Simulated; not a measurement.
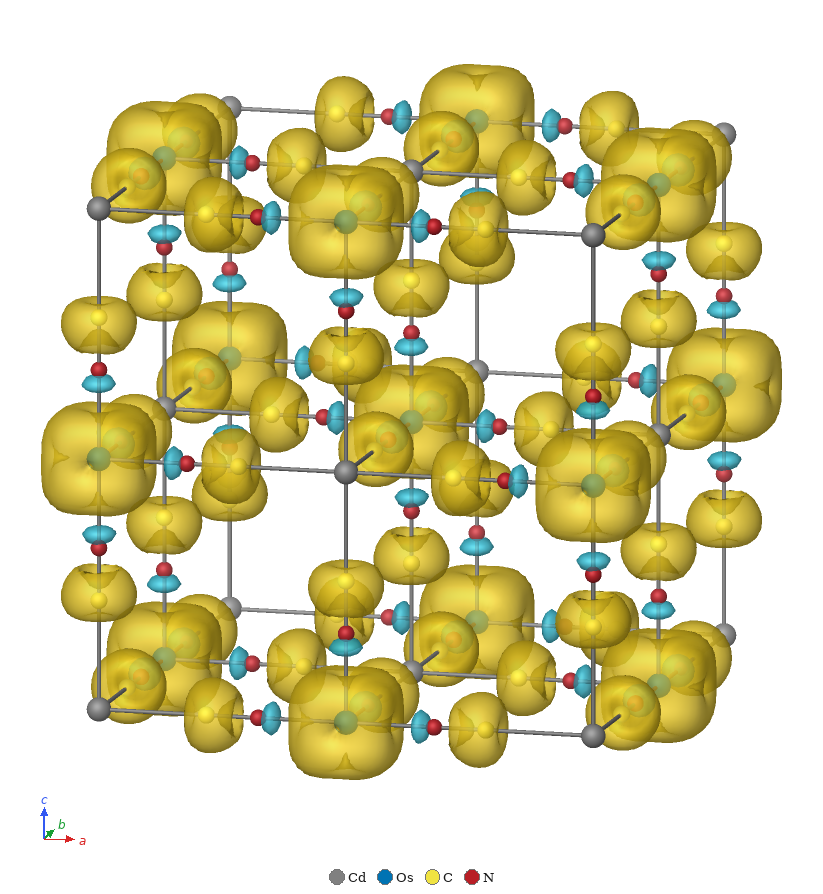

*CdOsC6N6. Isosurfaces of the spin density (up minus down) at +0.02 (yellow) and −0.02 e/Å³ (cyan), seen slightly off an axis. Sticks mark near contacts.*

Space group Fm-3m; a structure generated by program, which may or may not match a known phase; spin-polarised.

Method: DFT PBE, scalar-relativistic, plane waves, PAW.

Core electrons are frozen (PAW), and the valence fields are smoothed inside the atomic spheres.

Describe the spin distribution.

The largest spin moments sit on Os: +0.8 μB (×4) in one cell of 56 atoms: parallel main moments, as they must be, since the calculation's own cell holds one magnetic site. The cell of the calculation (14 atoms) carries 2.0 μB of net spin moment.

The PBE cell relaxation behind this (14 atoms in its input) took 4 min (wall time) on one thread of Arm Neoverse N1, with a peak memory of 0.97 GiB. The host was shared, so the time is rough. The program was a development build.
